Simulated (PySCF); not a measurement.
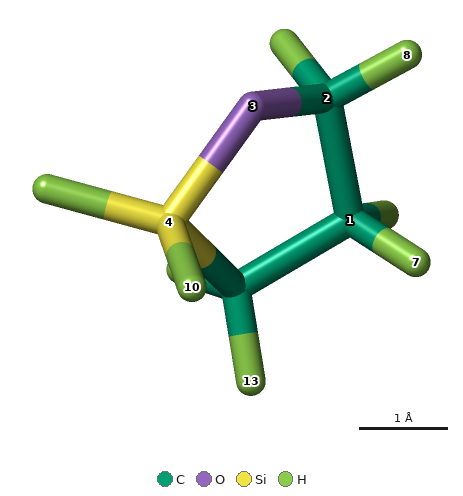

**Figure 1.** The structure as given in the input (stick view, seen at a tilt; atoms are numbered from 1 in the order of the input).

**C3H8OSi: excited-state calculation**

The run: excited-state calculation of C3H8OSi, SMILES C1CO[SiH2]C1. Method and program: TDDFT PBE0/def2-SVPD, vertical, gas phase, core orbitals frozen in the response (PySCF 2.14.0).

The geometry comes from this level: GFN2-xTB.

**Input**
```
{"job": {"kind": "uv", "xc": "PBE0", "basis": "def2-SVPD", "nstates": 6, "ntriplets": 2}, "charge": 0, "multiplicity": 1}
C      0.286390    -0.973629     0.508960
C      1.367471     0.044054     0.140773
O      0.783354     1.321044     0.031896
Si    -0.809547     1.310455    -0.336889
C     -0.969057    -0.589902    -0.274871
H      0.627051    -1.988034     0.298099
H      0.081906    -0.892495     1.578087
H      2.156176     0.097585     0.896577
H      1.823181    -0.213319    -0.822621
H     -1.530646     2.022822     0.712006
H     -1.024738     1.852535    -1.675347
H     -0.930323    -1.015643    -1.277871
H     -1.865605    -0.974987     0.203474
```

The first line tells a small driver script what to run in PySCF; the rest is the geometry in Å.

Run as:
```bash
OMP_NUM_THREADS=1 python <driver script> task.json out
```

**Log**
```
coarse grid: 10928 points
cycle   1  E = -483.1511854650  dE =  5.426e-01  |g| = 6.488e-01  |ddm| = 4.556e+00
cycle   2  E = -483.0184023218  dE =  1.328e-01  |g| = 1.046e+00  |ddm| = 1.714e+00
cycle   3  E = -483.2364244310  dE = -2.180e-01  |g| = 8.644e-02  |ddm| = 1.036e+00
cycle   4  E = -483.2376543213  dE = -1.230e-03  |g| = 4.276e-02  |ddm| = 1.554e-01
cycle   5  E = -483.2381162817  dE = -4.620e-04  |g| = 6.328e-03  |ddm| = 5.995e-02
cycle   6  E = -483.2381252496  dE = -8.968e-06  |g| = 1.103e-03  |ddm| = 1.466e-02
final grid: 99736 points
cycle   7  E = -483.3081968661  dE = -1.643e-05  |g| = 9.610e-03  |ddm| = 6.595e-02
cycle   8  E = -483.3081761395  dE =  2.073e-05  |g| = 1.398e-02  |ddm| = 2.505e-02
cycle   9  E = -483.3082167697  dE = -4.063e-05  |g| = 1.156e-03  |ddm| = 1.526e-02
cycle  10  E = -483.3082170682  dE = -2.985e-07  |g| = 1.663e-04  |ddm| = 1.401e-03
cycle  11  E = -483.3082170744  dE = -6.220e-09  |g| = 3.426e-05  |ddm| = 3.295e-04
cycle  12  E = -483.3082170747  dE = -2.560e-10  |g| = 1.732e-05  |ddm| = 8.237e-05
```

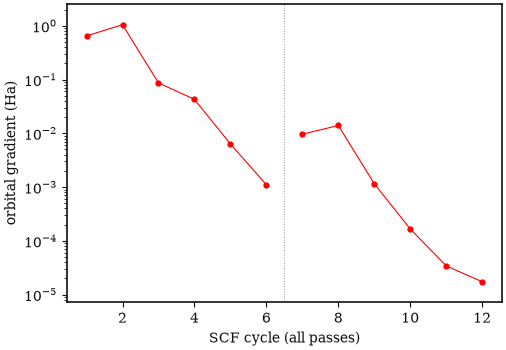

**Figure 2.** Convergence of the self-consistent field: orbital gradient against the SCF cycle. The dotted line marks the change from a coarse to the final integration grid. The first 6 cycles use a coarse grid, the final grid takes over at cycle 7, and the field converges after 12 cycles in all.

```
converged SCF energy = -483.3082170747

Static polarisability (au): isotropic 61.988, principal 56.235 59.736 69.994

Singlet excitations
state   eV       nm        f      main configurations
  1   6.8560    180.8   0.00250   H->L 0.97
  2   7.2459    171.1   0.02109   H->L+1 0.95
  3   7.5389    164.5   0.03055   H-1->L 0.96
  4   7.8413    158.1   0.02573   H-1->L+1 0.98
  5   8.0860    153.3   0.00749   H->L+2 0.77, H->L+3 0.19
  6   8.1489    152.1   0.02995   H-2->L 0.97

Triplet excitations (Tamm-Dancoff, eV): 6.5771 7.0282
```

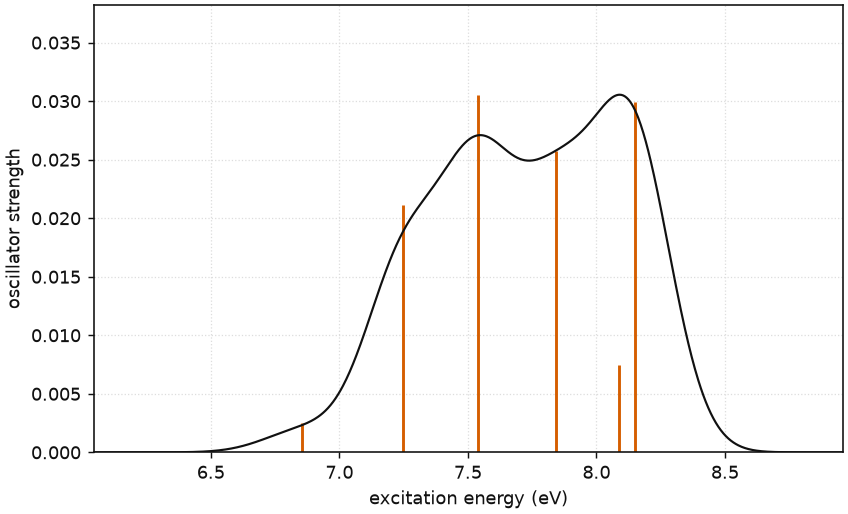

**Figure 3.** Computed excitations as sticks (degenerate states added up, dark ones marked on the axis), with a Gaussian envelope of 0.35 eV full width at half maximum, scaled to the tallest. Of the 6 states the lowest lies at 6.86 eV (f = 0.003); the strongest line is at 7.54 eV, or 164 nm (f = 0.031).

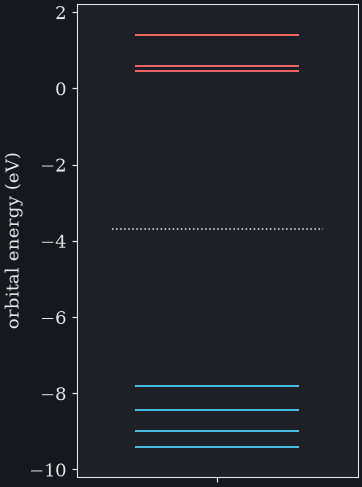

**Figure 4.** Orbital energies near the frontier; the dotted line parts filled from empty levels, and levels within 0.02 eV of each other stand side by side. Highest filled −7.82 eV, lowest empty 0.44 eV, 8.26 eV apart.

**Key numbers**

| quantity | value |
| --- | --- |
| outcome | converged |
| total energy | −483.308217 hartree |
| HOMO | −7.82 eV |
| LUMO | 0.44 eV |
| dipole moment | 1.65 D |
| mean polarisability | 61.99 a.u. |
| lowest singlet excitation | 6.86 eV |
| hardware | 1 CPU thread, shared host |
| wall time | 16 s |
| peak memory | 0.73 GiB |

Hardware: one thread of Arm Neoverse V1. The machine was shared with other jobs.
